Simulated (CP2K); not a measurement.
**SnH2Cl2 (SMILES [Cl][SnH2][Cl]): AM1**

Aim: the energy change on altering one bond length of SnH2Cl2 at AM1, from 2 runs. 

Program for the calculation: CP2K 2026.2.

1 further run of the same task is left out (set aside as unsound or not needed). Runs told in other sessions of the task aren't counted.

## 1. The molecule

SnH2Cl2: 5 atoms, total charge 0, spin state singlet. As SMILES, `[Cl][SnH2][Cl]`. The shape is that of a PBE0-D4/def2-TZVP optimisation.

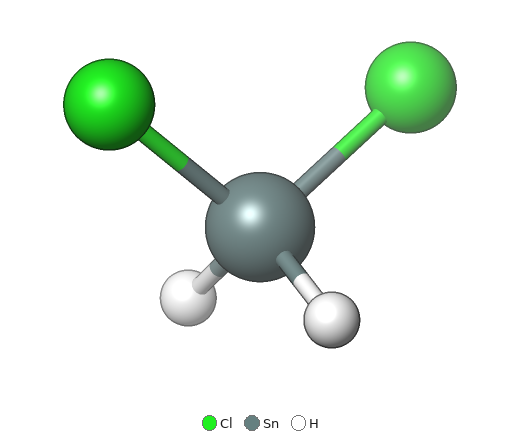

The structure, seen from a chosen angle (chlorine green, tin teal, hydrogen white).

## 2. A single-point energy at AM1

qs.inp reads:

```
&FORCE_EVAL
  METHOD QUICKSTEP
  &DFT
    &QS
      METHOD AM1
      EPS_DEFAULT 1.0E-10
      &SE
        &COULOMB
          CUTOFF [angstrom] 50
          RC_RANGE [angstrom] 0
        &END COULOMB
        &EXCHANGE
          CUTOFF [angstrom] 50
          RC_RANGE [angstrom] 0
        &END EXCHANGE
      &END SE
    &END QS
    &POISSON
      PERIODIC NONE
      POISSON_SOLVER ANALYTIC
    &END POISSON
    &SCF
      SCF_GUESS ATOMIC
      EPS_SCF 1.0E-07
      MAX_SCF 30
      &OT
        MINIMIZER DIIS
        PRECONDITIONER FULL_SINGLE_INVERSE
      &END OT
      &OUTER_SCF
        EPS_SCF 1.0E-07
        MAX_SCF 5
      &END OUTER_SCF
    &END SCF
    &PRINT
      &MOMENTS
        PERIODIC F
        REFERENCE COM
        MAX_MOMENT 1
      &END MOMENTS
      &MO_CUBES
        NLUMO 3
        NHOMO -1
        WRITE_CUBE F
      &END MO_CUBES
      &HIRSHFELD OFF
      &END HIRSHFELD
    &END PRINT
  &END DFT
  &SUBSYS
    &CELL
      ABC 13.1 12.9 13
      PERIODIC NONE
    &END CELL
    &COORD
      Cl    -1.795300    -0.326200     1.206500
      Sn     0.192400    -0.102900     0.038600
      Cl    -0.250400     1.295500    -1.753900
      H      0.602200    -1.626300    -0.582100
      H      1.301000     0.686300     1.049400
    &END COORD
    &TOPOLOGY
      &CENTER_COORDINATES
      &END CENTER_COORDINATES
    &END TOPOLOGY
  &END SUBSYS
&END FORCE_EVAL

&GLOBAL
  PROJECT_NAME qs
  RUN_TYPE ENERGY
  PRINT_LEVEL MEDIUM
&END GLOBAL
```

Run with:

```console
OMP_NUM_THREADS=1 cp2k.psmp -i qs.inp -o qs.out
```

What it wrote (excerpt; [...] marks lines left out):

```text
CP2K| version string:                                       CP2K version 2026.2
[...]
 GLOBAL| Method name                                                        CP2K
[...]
 GLOBAL| Run type                                                         ENERGY
[...]
                             - Atoms:                                          5
[...]
                             - Spherical basis functions:                     14
[...]
 Number of electrons:                                                         20
[...]
     1 OT DIIS     0.80E-01    0.0     0.38294110       -30.0924683489 -3.01E+01
[...]
    10 OT DIIS     0.80E-01    0.0     0.00000005       -31.6022192628 -5.72E-13
  *** SCF run converged in    10 steps ***
  Core-core repulsion energy [eV]:                            677.08147260348062
  Core Hamiltonian energy [eV]:                             -1408.98590593285417
  Two-electron integral energy [eV]:                         -256.07137149678198
  Electronic energy [eV]:                                   -1537.02159168124535
  Total energy [eV]:                                         -859.94011907776462
  Atomic reference energy [eV]:                               858.04232140276611
  Heat of formation [kcal/mol]:                               -43.76425752700408
[...]
 SE_DIPOLE| Moment [Debye]         -2.79267615       1.35024995      -0.71766752
 SE_DIPOLE| Derivative [a.u.]       0.00000000       0.00000000       0.00000000
 *** WARNING in qs_scf_post_se.F:140 :: Printing of MO cube files not ***
 *** implemented for Semi-Empirical method.                           ***
 ENERGY| Total FORCE_EVAL ( QS ) energy [hartree]            -31.602219262750619
[...]
```

Run time: 1.2 s. Hardware: 1 thread of Intel Xeon 6975P-C (Granite Rapids), shared host; peak memory 0.19 GiB.

## 3. The distorted shape, same level

job.inp reads:

```
&GLOBAL
  PROJECT job
  RUN_TYPE ENERGY
  PRINT_LEVEL MEDIUM
&END GLOBAL

&FORCE_EVAL
  METHOD QUICKSTEP
  &DFT
    CHARGE 0
    MULTIPLICITY 1
    # Quickstep
    &QS
      METHOD AM1
      EPS_DEFAULT 1.0E-10
      &SE
        &COULOMB
          CUTOFF [angstrom] 50
          RC_RANGE [angstrom] 0
        &END COULOMB
        &EXCHANGE
          CUTOFF [angstrom] 50
          RC_RANGE [angstrom] 0
        &END EXCHANGE
      &END SE
    &END QS
    &POISSON
      PERIODIC NONE
      POISSON_SOLVER ANALYTIC
    &END POISSON
    # self-consistent field
    &SCF
      SCF_GUESS ATOMIC
      EPS_SCF 1.0E-07
      MAX_SCF 30
      &OT ON
        MINIMIZER DIIS
        PRECONDITIONER FULL_SINGLE_INVERSE
      &END OT
      &OUTER_SCF
        EPS_SCF 1.0E-07
        MAX_SCF 5
      &END OUTER_SCF
    &END SCF
    &PRINT
      &MOMENTS
        PERIODIC F
        REFERENCE COM
        MAX_MOMENT 1
      &END MOMENTS
      &MO_CUBES
        NLUMO 3
        NHOMO -1
        WRITE_CUBE F
      &END MO_CUBES
      &HIRSHFELD OFF
      &END HIRSHFELD
    &END PRINT
  &END DFT
  &SUBSYS
    &CELL
      ABC [angstrom] 13.1 13.3 13.5
      PERIODIC NONE
    &END CELL
    &COORD
      Cl    -1.662464    -0.745706     1.744232
      Sn     0.325236    -0.522406     0.576332
      Cl    -0.250400     1.295500    -1.753900
      H      0.735036    -2.045806    -0.044368
      H      1.433836     0.266794     1.587132
    &END COORD
    &TOPOLOGY
      &CENTER_COORDINATES
      &END CENTER_COORDINATES
    &END TOPOLOGY
  &END SUBSYS
&END FORCE_EVAL
```

Run with:

```console
OMP_NUM_THREADS=1 cp2k.psmp -i job.inp -o job.out
```

What it wrote (excerpt; [...] marks lines left out):

```text
CP2K| version string:                                       CP2K version 2026.2
[...]
 GLOBAL| Method name                                                        CP2K
[...]
 GLOBAL| Run type                                                         ENERGY
[...]
                             - Atoms:                                          5
[...]
                             - Spherical basis functions:                     14
[...]
 Number of electrons:                                                         20
[...]
     1 OT DIIS     0.80E-01    0.0     0.37076484       -30.1788768106 -3.02E+01
[...]
    14 OT DIIS     0.80E-01    0.0     0.00000006       -31.5315150802 -2.66E-13
  *** SCF run converged in    14 steps ***
  Core-core repulsion energy [eV]:                            612.73476344306312
  Core Hamiltonian energy [eV]:                             -1410.17192743552505
  Two-electron integral energy [eV]:                         -121.15799286816576
  Electronic energy [eV]:                                   -1470.75092386960796
  Total energy [eV]:                                         -858.01616042654473
  Atomic reference energy [eV]:                               858.04232140276611
  Heat of formation [kcal/mol]:                                 0.60328649127914
[...]
 SE_DIPOLE| Moment [Debye]         -3.11531564       3.00481545      -2.92468444
 SE_DIPOLE| Derivative [a.u.]       0.00000000       0.00000000       0.00000000
 *** WARNING in qs_scf_post_se.F:140 :: Printing of MO cube files not ***
 *** implemented for Semi-Empirical method.                           ***
 ENERGY| Total FORCE_EVAL ( QS ) energy [hartree]            -31.531515080215769
[...]
```

Wall time 1 s (1 thread of Intel Xeon 6975P-C (Granite Rapids), shared host); peak memory 0.19 GiB.

## 4. Outcome

Level: AM1.

| quantity | value |
| --- | --- |
| first shape: total energy | -31.60222 Eh |
| first shape: dipole moment | 3.18 D |
| first shape: heat of formation | -43.8 kcal/mol |
| distorted shape: total energy | -31.53152 Eh |
| distorted shape: dipole moment | 5.22 D |
| distorted shape: heat of formation | 0.6 kcal/mol |
| energy change with the Sn2–Cl3 bond stretched from 2.316 to 3.011 Å | 1.924 eV |

In words: With the Sn2–Cl3 bond stretched from 2.316 to 3.011 Å the energy rises by 1.92 eV (44 kcal/mol). The first shape isn't relaxed at this level, so the change isn't measured from a minimum.
